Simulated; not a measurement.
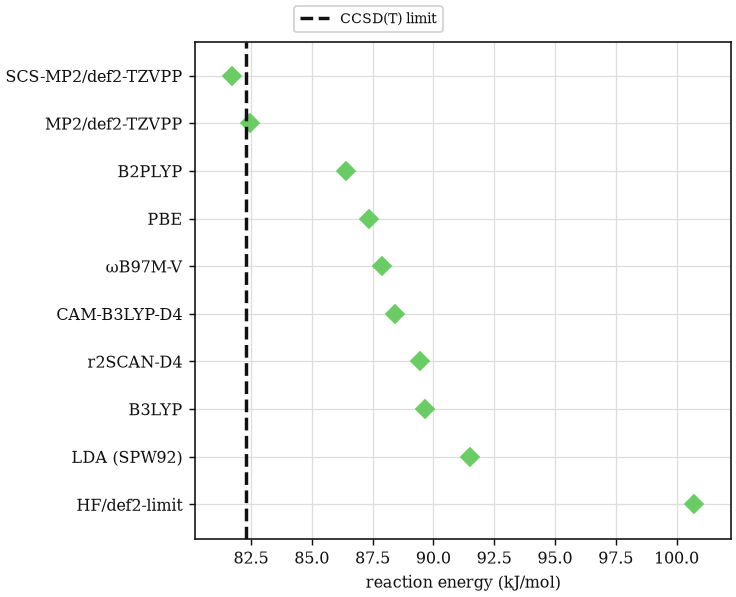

Electronic reaction energy of InHSBrF ([F][In]([SH])[Br]) + C₂H₅NO (NC1CO1) → InNH₂BrF ([NH2][In]([F])[Br]) + C₂H₄OS (SC1CO1) (SMILES in brackets) at several levels (functionals in def2-TZVPP unless a basis is named), isolated molecules at PBE0-D4 triple-zeta geometries, minima by their frequencies, no zero-point or thermal terms. The line is frozen-core CCSD(T) at the basis limit (MP2 extrapolated from triple and quadruple zeta, plus CCSD(T) less MP2 in a smaller set). B2PLYP holds a correlation term that converges slowly with the basis, so part of the distance to the limit is basis error. No dispersion term is added to B2PLYP, PBE and B3LYP. The distance of SCS-MP2/def2-TZVPP and MP2/def2-TZVPP to the limit includes basis error. Core potentials past Kr.

What range do the values span, the line included?

Answer. From 81.7 kJ/mol (SCS-MP2/def2-TZVPP) to 100.7 kJ/mol (HF/def2-limit).

Give the values.

Answer.
```csv
level,kJ/mol,less CCSD(T) limit
SCS-MP2/def2-TZVPP,81.7,−0.6
MP2/def2-TZVPP,82.5,0.2
B2PLYP,86.4,4.1
PBE,87.3,5.0
ωB97M-V,87.9,5.6
CAM-B3LYP-D4,88.4,6.1
r2SCAN-D4,89.5,7.2
B3LYP,89.7,7.4
LDA (SPW92),91.5,9.2
HF/def2-limit,100.7,18.4
CCSD(T) limit,82.3,0.0
```

Known limits of this run: no scalar relativity up to krypton; outer-core shells are correlated without core-valence functions, which makes the correlated values less sure; spin-orbit coupling is left out, and with In it can shift these values.
